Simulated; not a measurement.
A series of calculations on C4H10BN

**1. Relaxation**

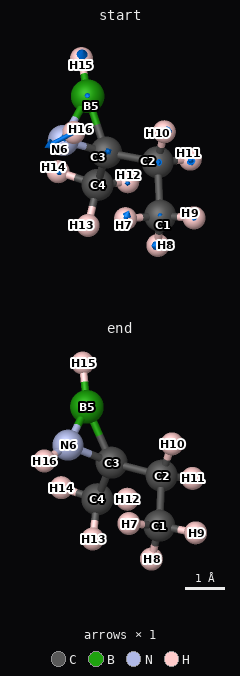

The structure of C$_{4}$H$_{10}$BN before (top) and after (bottom) a relaxation, at one scale. The blue arrows give the displacements, at their true length.

The picture is a ball-and-stick view, seen from a free direction.

The run was meant to prepare an end point of a later path (torsion) calculation, from a guessed geometry; whether the relaxed structure still is that end point isn't judged here.

The calculation used RKS B3LYP-D4/6-31G. (no spin polarisation; force threshold 0.015 eV/Å; at most 40 steps)

### Describe what moved and what it gained.

The energy falls by 171.4 kJ/mol in 10 geometry steps. The largest force component goes from 5.3 to 0.006 eV/Å. The atom that moves furthest after the best rigid fit is H16 (0.91 Å). Largest moves by element: H 0.91 Å, N 0.25 Å, C 0.18 Å, B 0.10 Å. Near-neighbour distances that change, for instance: B5–N6 1.558 → 1.361 Å, C3–N6 1.402 → 1.516 Å, C4–H14 1.175 → 1.095 Å, C3–B5 1.545 → 1.594 Å. Bond angles that change, for instance: B5–N6–H16 104.5° → 155.8°, C3–N6–H16 111.4° → 137.2°, B5–C3–N6 63.6° → 51.8°. The run took 51 s on 1 thread of Arm Neoverse V2 (shared host), peak memory 0.18 GiB.

**2. Relaxation**

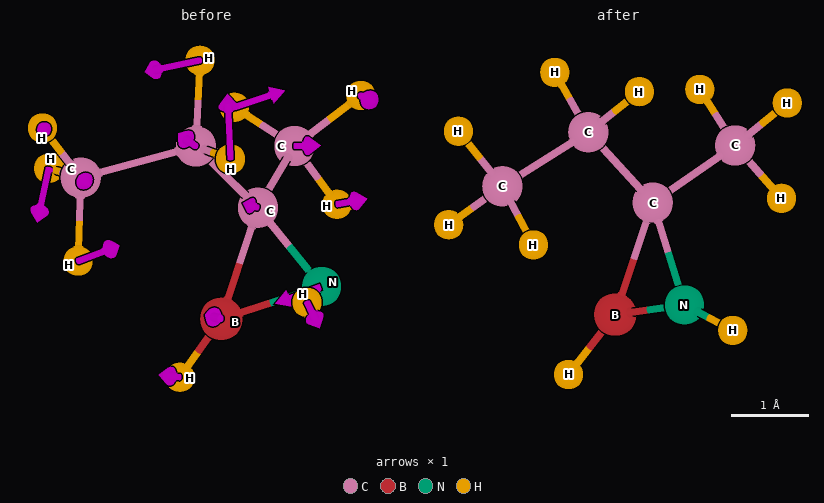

The structure of C$_{4}$H$_{10}$BN before (left) and after (right) a relaxation, at one scale. The purple arrows give the displacements, at their true length.

The picture is a ball-and-stick view, seen from a free direction.

The run was meant to prepare an end point of a later path (torsion) calculation, from a guessed geometry; whether the relaxed structure still is that end point isn't judged here.

Level of theory: RKS B3LYP-D4/6-31G. Settings: no spin polarisation; force threshold 0.015 eV/Å; at most 40 steps.

What changed between the two?

Answer. Over 15 accepted moves (16 points after the start) the energy falls by 1.890 eV. Largest force component: 4.3 eV/Å at the start, 0.012 eV/Å at the end. The line search rejected the trial step at point 13 of the run, counted from 0. The atom that moves furthest after the best rigid fit is an H atom (1.13 Å). Largest moves by element: H 1.13 Å, N 0.69 Å, C 0.49 Å, B 0.43 Å. Among the contacts that change: B–N 1.558 → 1.362 Å, C–N 1.402 → 1.512 Å, C–H 1.175 → 1.095 Å, B–C 1.545 → 1.596 Å. Among the angles between lasting bonds that change: B–N–H 104.5° → 155.4°, C–N–H 111.4° → 137.3°, B–C–N 63.6° → 51.9°. Among other motions, torsion angles change about C–C by about 60°. The run took 75 s on 1 thread of Arm Neoverse V2, with other jobs on the host, peak memory 0.18 GiB.

**3. Path**

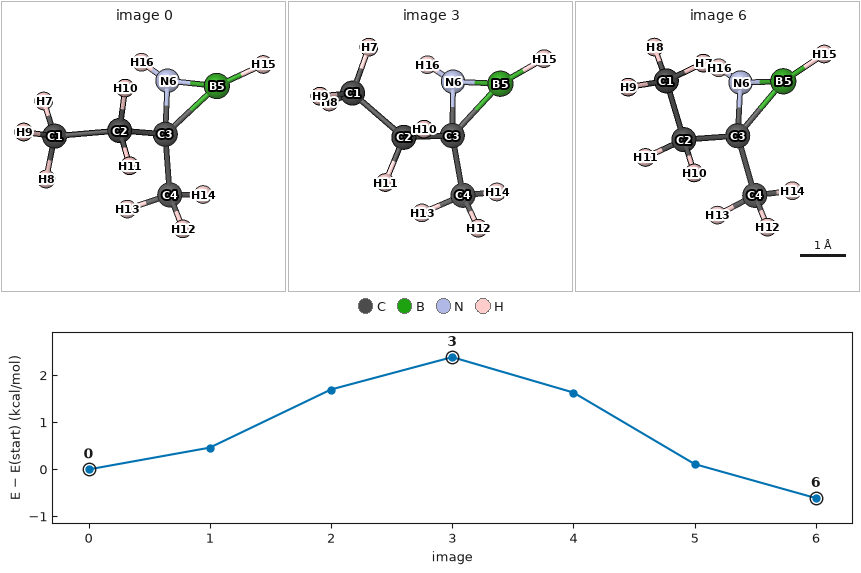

A nudged-elastic-band calculation for C$_{4}$H$_{10}$BN. Images are numbered from 0 (start) to 6 (end). Style: ball-and-stick. Shown at a tilt.

These are results of an electronic-structure code, RKS B3LYP-D4/6-31G, not measurements. Run with 5 movable images; climbing image; force threshold 0.05 eV/Å; iteration limit 43; starting path by image-dependent pair potential.

What happens along the path, and what is the barrier?

The motion is a rotation about the C2–C3 bond by about 115°. No bond forms or breaks between the ends. Forward barrier 2.39 kcal/mol, backward barrier 3.00 kcal/mol, with image 3 at the top; the reaction energy is −0.61 kcal/mol. The band converged in 7 iterations, with a climbing image at the top. At the top, the vibrational analysis gives one imaginary mode (98i cm⁻¹), as a transition state must have.

Cost: 2.7 min on 1 thread of Arm Neoverse V2 (shared host), peak memory 0.19 GiB.
